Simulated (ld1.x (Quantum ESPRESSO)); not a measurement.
# Neodymium: generating and testing an ultrasoft potential

Task: generate the file, and judge it by its errors in other configurations, its logarithmic derivatives, its ghosts and its cutoff.

Method: ld1.x (Quantum ESPRESSO) 7.5, LDA (PW92), scalar-relativistic.

### Step 1. The design

Typed settings, in words:

```
element                 : neodymium (Nd, Z = 60)
type                    : ultrasoft
frozen core             : [Kr] 4d10
valence charge          : 14
reference configuration : 4f4 5s2 5p6 5d0 6s2 6p0
partial waves           : 5s (bound): rcut 2.20, rcutus 2.60 bohr; 6s (bound): rcut 2.20, rcutus 2.60 bohr; 5p (bound): rcut 2.35, rcutus 3.15 bohr; 6p (bound, empty): rcut 2.35, rcutus 3.15 bohr; 5d (bound, empty): rcut 2.80, rcutus 3.50 bohr; 5d channel at 4.9 Ry: rcut 2.80, rcutus 3.50 bohr; 4f (bound): rcut 1.15, rcutus 1.50 bohr; 4f channel at 0.35 Ry: rcut 1.15, rcutus 1.50 bohr
local potential         : all-electron potential smoothed inside 1.35 bohr (lloc = -1)
core correction         : Bessel-smoothed model core, default radius (core density twice the valence density)
augmentation charge     : built from norm-conserving waves at rcut, not smoothed further
```

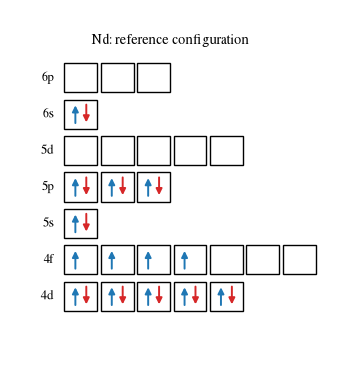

The outer shells as boxes. The arrows follow Hund's rule for the drawing; the calculation itself is spin-unpolarised.

The nodes and maxima of the atom's own shells, from an earlier all-electron run, set the scale for the radii.

All-electron outer shells of the reference configuration (LDA (PW92), scalar-relativistic, ld1.x):

```csv
shell,level (eV),outermost node (bohr),outermost maximum (bohr)
4p,-225.46,0.32,0.59
4d,-116.56,0.29,0.62
5s,-40.58,0.72,1.32
5p,-22.16,0.77,1.50
6s,-3.63,1.77,3.74
5d,-2.06,0.88,2.27
4f,-1.94,–,0.67
6p,-1.28,2.13,5.04
```

### Step 2. Generation

The input, Nd.in:

```
 &input
   title='Nd', zed=60., rel=1, dft='PW', iswitch=3,
   config='[Xe] 4f4 5d0 6s2 6p0',
   nld=4, rlderiv=3.80, eminld=-5.0, emaxld=5.0, deld=0.02
 /
 &inputp
   pseudotype=3, tm=.true., lloc=-1, rcloc=1.35,
   nlcc=.true., new_core_ps=.true.,
   file_pseudopw='Nd.UPF', file_wfcaegen='ae.wfc', file_wfcncgen='nc.wfc', file_beta='beta', file_chi='chi', file_wfcusgen='us.wfc'
 /
8
5S  1  0   2.00   0.00  2.20  2.60  0.0
6S  2  0   2.00   0.00  2.20  2.60  0.0
5P  2  1   6.00   0.00  2.35  3.15  0.0
6P  3  1   0.00   0.00  2.35  3.15  0.0
5D  3  2   0.00   0.00  2.80  3.50  0.0
5D  3  2   0.00   4.90  2.80  3.50  0.0
4F  4  3   4.00   0.00  1.15  1.50  0.0
4F  4  3   0.00   0.35  1.15  1.50  0.0
 &test
   configts(1)='4f4 5s2 5p6 5d0 6s2 6p0'
 /
```

The run is started by

```console
$ ld1.x < Nd.in > Nd.out
```

Output in Nd.out (without the banner and most projector matrices):

```text
     Program LD1 v.7.5
     --------------------------- All-electron run ----------------------------

     Nd
     scalar relativistic calculation

     atomic number is 60.00
     dft =PW   lsd =0 sic =0 latt =0  beta=0.20 tr2=1.0E-14
     Exchange-correlation= PW
                           (   1   4   0   0   0   0   0)
     mesh =1257 r(mesh) = 100.04854 a.u. xmin = -7.00 dx = 0.01250
     1 Ry =  13.60569312 eV, c = 137.03599908

     n l     nl                  e(Ry)          e(Ha)          e(eV)
     1 0     1S 1( 2.00)     -3186.9325     -1593.4662    -43360.4251
     2 0     2S 1( 2.00)      -515.5423      -257.7711     -7014.3100
     2 1     2P 1( 6.00)      -461.0799      -230.5399     -6273.3114
     3 0     3S 1( 2.00)      -111.8095       -55.9048     -1521.2458
     3 1     3P 1( 6.00)       -94.6329       -47.3165     -1287.5463
     4 0     4S 1( 2.00)       -22.2005       -11.1003      -302.0536
     4 1     4P 1( 6.00)       -16.5707        -8.2853      -225.4557
     3 2     3D 1(10.00)       -70.7455       -35.3727      -962.5415
     5 0     5S 1( 2.00)        -2.9824        -1.4912       -40.5769
     5 1     5P 1( 6.00)        -1.6290        -0.8145       -22.1639
     4 2     4D 1(10.00)        -8.5672        -4.2836      -116.5621
     4 3     4F 1( 4.00)        -0.1425        -0.0713        -1.9394
     5 2     5D 1( 0.00)        -0.1511        -0.0756        -2.0559
     6 0     6S 1( 2.00)        -0.2671        -0.1336        -3.6345
     6 1     6P 1( 0.00)        -0.0939        -0.0469        -1.2773

     final scf error:  2.0E-15 reached in  30 iterations

     Etot =  -19234.194584 Ry,   -9617.097292 Ha, -261694.548981 eV

     Ekin =   20467.362726 Ry,   10233.681363 Ha,  278472.656284 eV
     Encl =  -46729.321453 Ry,  -23364.660726 Ha, -635784.807534 eV
     Eh   =    7458.190375 Ry,    3729.095187 Ha,  101473.849495 eV
     Exc  =    -430.426232 Ry,    -215.213116 Ha,   -5856.247225 eV

     normalization and overlap integrals

     s(1S/1S) =  1.000000  <r> =   0.0236  <r2> =    0.0008  r(max) =   0.0151
     s(2S/2S) =  1.000000  <r> =   0.1010  <r2> =    0.0120  r(max) =   0.0857
     s(2P/2P) =  1.000000  <r> =   0.0888  <r2> =    0.0096  r(max) =   0.0693
     s(3S/3S) =  1.000000  <r> =   0.2667  <r2> =    0.0812  r(max) =   0.2449
     s(3P/3P) =  1.000000  <r> =   0.2647  <r2> =    0.0812  r(max) =   0.2389
     s(4S/4S) =  1.000000  <r> =   0.6076  <r2> =    0.4168  r(max) =   0.5659
     s(4P/4P) =  1.000000  <r> =   0.6435  <r2> =    0.4712  r(max) =   0.5875
     s(3D/3D) =  1.000000  <r> =   0.2418  <r2> =    0.0689  r(max) =   0.1956
     s(5S/5S) =  1.000000  <r> =   1.4712  <r2> =    2.4371  r(max) =   1.3240
     s(5P/5P) =  1.000000  <r> =   1.7308  <r2> =    3.4103  r(max) =   1.5003
     s(4D/4D) =  1.000000  <r> =   0.7075  <r2> =    0.5812  r(max) =   0.6176
     s(4F/4F) =  1.000001  <r> =   1.1268  <r2> =    1.8293  r(max) =   0.6657
     s(5D/5D) =  1.000000  <r> =   3.2834  <r2> =   13.3693  r(max) =   2.2663
     s(6S/6S) =  1.000000  <r> =   4.3755  <r2> =   21.7339  r(max) =   3.7365
     s(6P/6P) =  1.000000  <r> =   6.0387  <r2> =   41.7721  r(max) =   5.0438

     ------------------------ End of All-electron run ------------------------

     --------------------- Generating US pseudopotential ---------------------

      Generating local potential from pseudized AE potential:
      Matching radius rcloc =   1.3500

      Local pseudo, rcloc= 1.358 Estimated cut-off energy=    13.46 Ry

      Computing core charge for nlcc:

       r > 0.99 : true rho core
      Core charge pseudized with two Bessel functions
      Integrated core pseudo-charge :  23.47

      Wfc   5S  rcut= 2.183  Using Troullier-Martins method
      Wfc-us  5S rcutus= 2.600  Estimated cut-off energy=     8.36 Ry

      Wfc   6S  rcut= 2.183  Using Troullier-Martins method
      Wfc-us  6S rcutus= 2.600  Estimated cut-off energy=    17.02 Ry

      Wfc   5P  rcut= 2.353  Using Troullier-Martins method
      Wfc-us  5P rcutus= 3.176  Estimated cut-off energy=     8.68 Ry

      Wfc   6P  rcut= 2.353  Using Troullier-Martins method
      Wfc-us  6P rcutus= 3.176  Estimated cut-off energy=    16.30 Ry

      Wfc   5D  rcut= 2.803  Using Troullier-Martins method
      Wfc-us  5D rcutus= 3.510  Estimated cut-off energy=     9.30 Ry

      Wfc   5D  rcut= 2.803  Using Troullier-Martins method
      Wfc-us  5D rcutus= 3.510  Estimated cut-off energy=    15.56 Ry

      Wfc   4F  rcut= 1.140  Using Troullier-Martins method
      Wfc-us  4F rcutus= 1.500  Estimated cut-off energy=    70.12 Ry

      Wfc   4F  rcut= 1.140  Using Troullier-Martins method
      Wfc-us  4F rcutus= 1.500  Estimated cut-off energy=    75.71 Ry

     ------------------- End of pseudopotential generation -------------------

     [... the all-electron block is printed once more ...]


     Computing logarithmic derivative in   3.80732

       Warning: n=2, l=1 expected 0 nodes, found 1
       Setting wfc to zero for this iteration
       (This warning will only be printed once per wavefunction)

       Warning: n=3, l=1 expected 1 nodes, found 2
       Setting wfc to zero for this iteration
       (This warning will only be printed once per wavefunction)

       Zero norm: self consistency problem; state:  6 (l=  1, j=0.0)
     Computing logarithmic derivative in   3.80732
     Computing the partial wave expansion
     R is outside the sphere for l=    0 j= 0.00
     R is outside the sphere for l=    0 j= 0.00
     R is outside the sphere for l=    1 j= 0.00
     R is outside the sphere for l=    1 j= 0.00
     R is outside the sphere for l=    2 j= 0.00
     R is outside the sphere for l=    2 j= 0.00
     R is outside the sphere for l=    3 j= 0.00
     R is outside the sphere for l=    3 j= 0.00

     ---------------------- Testing the pseudopotential ----------------------

     Nd
     scalar relativistic calculation

     atomic number is 60.00   valence charge is 14.00
     dft =PW   lsd =0 sic =0 latt =0  beta=0.20 tr2=1.0E-14
     mesh =1257 r(mesh) = 100.04854 xmin = -7.00 dx = 0.01250

     n l     nl             e AE (Ry)        e PS (Ry)    De AE-PS (Ry)
     4 3     4F   1( 4.00)       -0.14255       -0.27119        0.12864  !
     1 0     5S   1( 2.00)       -2.98235       -3.09333        0.11098  !
     2 1     5P   1( 6.00)       -1.62902       -1.73097        0.10196  !
     3 2     5D   1( 0.00)       -0.15111       -0.19644        0.04533  !
     2 0     6S   1( 2.00)       -0.26713       -0.24041       -0.02673  !
     3 1     6P   1( 0.00)       -0.09388       -0.09388        0.00000

     eps = 2.5E-15  iter = 13

     Etot =  -19234.194584 Ry,   -9617.097292 Ha, -261694.548981 eV
     Etotps =  -187.865635 Ry,     -93.932818 Ha,   -2556.042178 eV

     Ekin =      30.543195 Ry,      15.271598 Ha,     415.561339 eV
     Encl =    -282.021218 Ry,    -141.010609 Ha,   -3837.094147 eV
     Ehrt =     100.184061 Ry,      50.092031 Ha,    1363.073596 eV
     Ecxc =     -93.304167 Ry,     -46.652084 Ha,   -1269.467867 eV
     (Ecc =     -72.029116 Ry,     -36.014558 Ha,    -980.006044 eV)
     Epseu=      56.732494 Ry,      28.366247 Ha,     771.884901 eV

     ---------------------- End of pseudopotential test ----------------------
```

Run time: 4.5 s. Hardware: 1 thread of AMD EPYC 9R45, shared host. This counts the later configuration tests of the new file too.

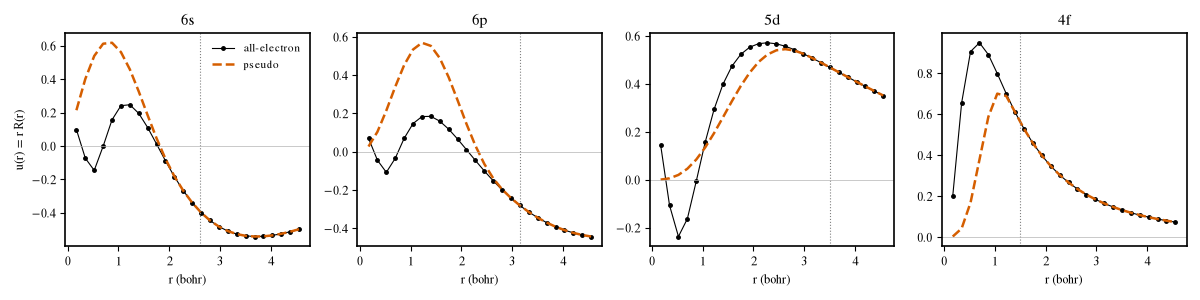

Bound waves of the atom and their pseudo partners (6s, 6p, 5d, 4f), with the matching radii dotted. The curves join 26 sampled radii, too few to resolve the innermost nodes.

(Continued in part 2 of 2.)
